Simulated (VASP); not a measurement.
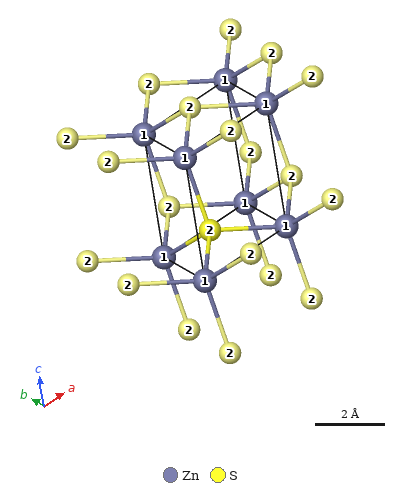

Fig. 1: The input geometry (ball-and-stick view of the cell of the calculation, seen slightly off an axis; neighbours outside the cell are drawn fainter; atoms are numbered from 1 in the order of the input). Near neighbours in the crystal (not all of them lie inside the picture): Zn has 4 S at 2.34 to 2.35 Å; S has 4 Zn at 2.34 to 2.35 Å.

Single-point calculation of ZnS

- system: ZnS (2 atoms in the cell)
- method: DFT, plane waves, PAW, settings varied from a PBE run (VASP 6.6.1)

The structure was built on a prototype by a generator. The geometry comes from this level: r2SCAN (a point of a series of strains).

**INCAR**
```
ENCUT = 520.000000
SIGMA = 0.020000
GGA = PE
PREC = Accurate
IBRION = -1
ISIF = 2
ISMEAR = -1
NBANDS = 16
NSW = 0
LASPH = .TRUE.
LCHARG = .FALSE.
LWAVE = .FALSE.
LREAL = .FALSE.
EDIFF = 1e-09
NELM = 92
```

**KPOINTS**
```
KPOINTS created by Atomic Simulation Environment
0
Gamma
8 8 8
0 0 0
```

**POSCAR**
```
Zn S
 1.0000000000000000
    -0.0279060827000000    2.6931206072000000    2.6931206072000000
     2.6931206072000000   -0.0279060827000000    2.6931206072000000
     2.6931206072000000    2.6931206072000000   -0.0279060827000000
 Zn  S
   1   1
Cartesian
 -0.0047017925859801 -0.0047017925859801 -0.0047017925859801
  1.3442855755109802  1.3442855755109799  1.3442855755109799
```

Machine: 1 CPU thread, shared host.

Run as:
```bash
mpirun -np 1 vasp_std
```

**OSZICAR**
```
N       E                     dE             d eps       ncg     rms          rms(c)
DAV:   1     0.887501287186E+02    0.88750E+02   -0.90628E+03  2080   0.135E+03
DAV:   2    -0.141390121224E+01   -0.90164E+02   -0.84486E+02  2368   0.256E+02
DAV:   3    -0.721401911497E+01   -0.58001E+01   -0.57754E+01  2632   0.640E+01
DAV:   4    -0.727429461443E+01   -0.60275E-01   -0.60266E-01  2504   0.680E+00
DAV:   5    -0.727502971023E+01   -0.73510E-03   -0.73507E-03  2680   0.714E-01    0.681E+00
DAV:   6    -0.686774723582E+01    0.40728E+00   -0.73481E-01  3136   0.299E+01    0.533E+00
DAV:   7    -0.684769432137E+01    0.20053E-01   -0.25003E-01  2536   0.448E+00    0.270E+00
DAV:   8    -0.684697591667E+01    0.71840E-03   -0.50633E-03  2672   0.840E-01    0.705E-01
DAV:   9    -0.684722747929E+01   -0.25156E-03   -0.12295E-03  2520   0.280E-01    0.999E-02
DAV:  10    -0.684739992572E+01   -0.17245E-03   -0.23530E-04  2520   0.133E-01    0.519E-02
DAV:  11    -0.684739095966E+01    0.89661E-05   -0.33673E-05  2440   0.758E-02    0.793E-03
DAV:  12    -0.684739157647E+01   -0.61681E-06   -0.40236E-06  2864   0.209E-02    0.494E-03
DAV:  13    -0.684739171923E+01   -0.14275E-06   -0.76637E-07  2576   0.737E-03    0.278E-03
DAV:  14    -0.684739171142E+01    0.78098E-08   -0.49412E-08  2632   0.191E-03    0.156E-03
DAV:  15    -0.684739171042E+01    0.99453E-09   -0.77972E-09  3048   0.141E-03
   1 F= -.68473917E+01 E0= -.68473917E+01  d E =-.210145E-10
```

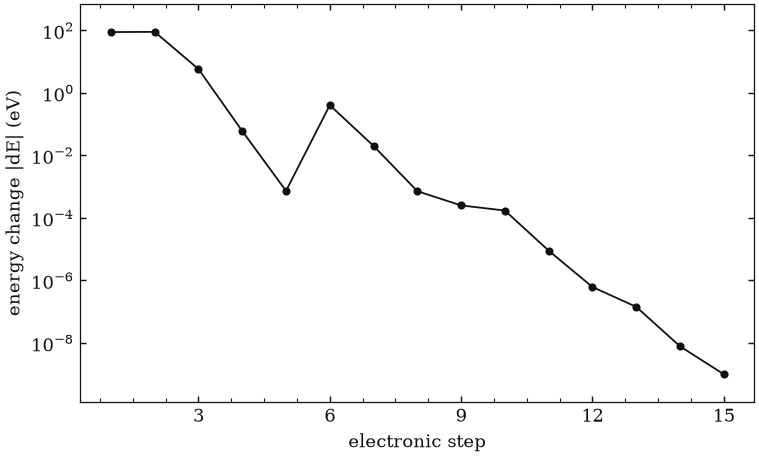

Fig. 2: Convergence of the self-consistent field: energy change |dE| against the electronic step. It takes 15 electronic steps. The density is held fixed in the first few steps, and dE rises again when its update begins.

**Parts of OUTCAR**
```
k-points           NKPTS =     65   k-points in BZ     NKDIM =     65   number of bands    NBANDS=     16

   NELECT =      18.0000    total number of electrons

   dimension x,y,z NGX =    28 NGY =   28 NGZ =   28
   dimension x,y,z NGXF=    56 NGYF=   56 NGZF=   56

  energy-cutoff  :      520.00
  volume of cell :       39.67
      direct lattice vectors                 reciprocal lattice vectors
    -0.027906083  2.693120607  2.693120607    -0.182797182  0.184711157  0.184711157
     2.693120607 -0.027906083  2.693120607     0.184711157 -0.182797182  0.184711157
     2.693120607  2.693120607 -0.027906083     0.184711157  0.184711157 -0.182797182

 k-points in reciprocal lattice and weights: KPOINTS created by Atomic Simulation Env
   0.00000000  0.00000000  0.00000000       0.002
   0.12500000  0.00000000  0.00000000       0.012
   0.25000000  0.00000000  0.00000000       0.012
   0.37500000  0.00000000  0.00000000       0.012
   0.50000000  0.00000000  0.00000000       0.006
   0.12500000  0.12500000  0.00000000       0.012
   0.25000000  0.12500000  0.00000000       0.023
   0.37500000  0.12500000  0.00000000       0.023
   0.50000000  0.12500000  0.00000000       0.023
  -0.37500000  0.12500000 -0.00000000       0.023
  -0.25000000  0.12500000 -0.00000000       0.023
  -0.12500000  0.12500000  0.00000000       0.012
   0.25000000  0.25000000  0.00000000       0.012
   0.37500000  0.25000000  0.00000000       0.023
   0.50000000  0.25000000  0.00000000       0.023
  -0.37500000  0.25000000 -0.00000000       0.023
  -0.25000000  0.25000000  0.00000000       0.012
   0.37500000  0.37500000  0.00000000       0.012
   0.50000000  0.37500000  0.00000000       0.023
  -0.37500000  0.37500000  0.00000000       0.012
   0.50000000  0.50000000  0.00000000       0.006
   0.12500000  0.12500000  0.12500000       0.004
   0.25000000  0.12500000  0.12500000       0.012
   0.37500000  0.12500000  0.12500000       0.012
   0.50000000  0.12500000  0.12500000       0.012
  -0.37500000  0.12500000  0.12500000       0.012
  -0.25000000  0.12500000  0.12500000       0.012
  -0.12500000  0.12500000  0.12500000       0.012
   0.25000000  0.25000000  0.12500000       0.012
   0.37500000  0.25000000  0.12500000       0.023
   0.50000000  0.25000000  0.12500000       0.023
  -0.37500000  0.25000000  0.12500000       0.023
  -0.25000000  0.25000000  0.12500000       0.023
  -0.12500000  0.25000000  0.12500000       0.023
   0.37500000  0.37500000  0.12500000       0.012
   0.50000000  0.37500000  0.12500000       0.023
  -0.37500000  0.37500000  0.12500000       0.023
  -0.25000000  0.37500000  0.12500000       0.023
  -0.12500000  0.37500000  0.12500000       0.023
   0.50000000  0.50000000  0.12500000       0.012
  -0.37500000  0.50000000  0.12500000       0.023
  -0.25000000  0.50000000  0.12500000       0.023
  -0.12500000  0.50000000  0.12500000       0.012
  -0.37500000 -0.37500000  0.12500000       0.012
  -0.25000000 -0.37500000  0.12500000       0.023
  -0.25000000 -0.25000000  0.12500000       0.012
   0.25000000  0.25000000  0.25000000       0.004
   0.37500000  0.25000000  0.25000000       0.012
   0.50000000  0.25000000  0.25000000       0.012
  -0.37500000  0.25000000  0.25000000       0.012
  -0.25000000  0.25000000  0.25000000       0.012
   0.37500000  0.37500000  0.25000000       0.012
   0.50000000  0.37500000  0.25000000       0.023
  -0.37500000  0.37500000  0.25000000       0.023
  -0.25000000  0.37500000  0.25000000       0.023
   0.50000000  0.50000000  0.25000000       0.012
  -0.37500000  0.50000000  0.25000000       0.023
  -0.25000000  0.50000000  0.25000000       0.012
  -0.37500000 -0.37500000  0.25000000       0.012
   0.37500000  0.37500000  0.37500000       0.004
   0.50000000  0.37500000  0.37500000       0.012
  -0.37500000  0.37500000  0.37500000       0.012
   0.50000000  0.50000000  0.37500000       0.012
  -0.37500000  0.50000000  0.37500000       0.012
   0.50000000  0.50000000  0.50000000       0.002

 E-fermi :   2.4685

 k-point     1 :       0.0000    0.0000    0.0000
  band No.  band energies     occupation
      1     -11.0460      2.00000
      2      -4.2641      2.00000
      3      -4.2641      2.00000
      4      -4.2555      2.00000
      5      -3.7700      2.00000
      6      -3.7700      2.00000
      7       2.0296      2.00000
      8       2.0296      2.00000
      9       2.1057      2.00000
     10       4.1410      0.00000
     11       8.3898      0.00000
     12       8.3898      0.00000
     13       8.5972      0.00000
     14      13.8129      0.00000
     15      13.8129      0.00000
     16      13.8972      0.00000

 k-point     2 :       0.1250    0.0000    0.0000
  band No.  band energies     occupation
      1     -10.9315      2.00000
      2      -4.2617      2.00000
      3      -4.2430      2.00000
      4      -4.2359      2.00000
      5      -3.7719      2.00000
      6      -3.7711      2.00000
      7       0.9235      2.00000
      8       1.8859      2.00000
      9       1.9538      2.00000
     10       4.9701      0.00000
     11       8.3272      0.00000
     12       8.6466      0.00000
     13       8.8173      0.00000
     14      13.2070      0.00000
     15      13.2606      0.00000
     16      14.6888      0.00000

 k-point     3 :       0.2500    0.0000    0.0000
  band No.  band energies     occupation
      1     -10.6326      2.00000
      2      -4.2141      2.00000
      3      -4.1965      2.00000
      4      -4.1911      2.00000
      5      -3.7699      2.00000
      6      -3.7668      2.00000
      7      -0.7845      2.00000
      8       1.5724      2.00000
      9       1.6386      2.00000
     10       5.5375      0.00000
     11       8.9435      0.00000
     12       9.0414      0.00000
     13       9.1717      0.00000
     14      12.9627      0.00000
     15      13.1135      0.00000
     16      14.2786      0.00000

 k-point     4 :       0.3750    0.0000    0.0000
  band No.  band energies     occupation
      1     -10.2937      2.00000
      2      -4.1590      2.00000
      3      -4.1582      2.00000
      4      -3.9966      2.00000
      5      -3.7549      2.00000
      6      -3.7494      2.00000
      7      -2.2930      2.00000
      8       1.2925      2.00000
      9       1.3570      2.00000
     10       5.4689      0.00000
     11       9.0607      0.00000
     12       9.1249      0.00000
     13      10.2798      0.00000
     14      13.9091      0.00000
     15      14.0099      0.00000
     16      14.2455      0.00000

 k-point     5 :       0.5000    0.0000    0.0000
  band No.  band energies     occupation
      1     -10.1381      2.00000
      2      -4.1470      2.00000
      3      -4.1470      2.00000
      4      -3.7439      2.00000
      5      -3.7389      2.00000
      6      -3.5748      2.00000
      7      -3.2074      2.00000
      8       1.1836      2.00000
      9       1.2475      2.00000
     10       5.3936      0.00000
     11       8.9883      0.00000
     12       9.0442      0.00000
     13      10.8969      0.00000
     14      14.2087      0.00000
     15      15.3056      0.00000
     16      15.5383      0.00000

 [... the levels of 59 k-points are left out ...]

 k-point    65 :       0.5000    0.5000    0.5000
  band No.  band energies     occupation
      1     -10.1008      2.00000
      2      -4.1497      2.00000
      3      -4.1497      2.00000
      4      -3.7377      2.00000
      5      -3.7377      2.00000
      6      -3.5528      2.00000
      7      -3.1687      2.00000
      8       1.1460      2.00000
      9       1.1460      2.00000
     10       5.2373      0.00000
     11       8.8968      0.00000
     12       8.8968      0.00000
     13      10.9419      0.00000
     14      14.1813      0.00000
     15      15.4960      0.00000
     16      15.4960      0.00000

  Total        0.3305951      0.3305951      0.3305951      0.1217216      0.1217216      0.1217216
  in kB       13.3509311     13.3509311     13.3509311      4.9156686      4.9156686      4.9156686
  external PRESSURE =      13.3509311 kB  Pullay stress =       0.0000000 kB

 POSITION                                       TOTAL-FORCE (eV/Angst)
 -----------------------------------------------------------------------------------
      5.35363      5.35363      5.35363        -0.004265     -0.004265     -0.004265
      1.34429      1.34429      1.34429         0.004265      0.004265      0.004265
 -----------------------------------------------------------------------------------
    total drift:                                0.000027      0.000027      0.000027

  FREE ENERGIE OF THE ION-ELECTRON SYSTEM (eV)
  ---------------------------------------------------
  free  energy   TOTEN  =        -6.8473917104 eV

  energy  without entropy=       -6.8473917104  energy(sigma->0) =       -6.84739171
```

**Summary**

| quantity | value |
| --- | --- |
| outcome | converged |
| space group (tolerance 0.01 Å) | R3m (160) |
| electrons treated | 18 |
| free energy | −6.8474 eV |
| Fermi energy | 2.469 eV |
| band gap | 2.04 eV |
| pressure | 1.34 GPa |
| largest force (length of the vector) | 0.007 eV/Å |
| wall time | 28 s |
| peak memory | 0.18 GiB |

**Remarks**

Settings chosen away from the usual ones: EDIFF = 1e-09; NELM = 92.

Hardware: one MPI rank of Intel Xeon Platinum 8488C. The machine was shared with other jobs.
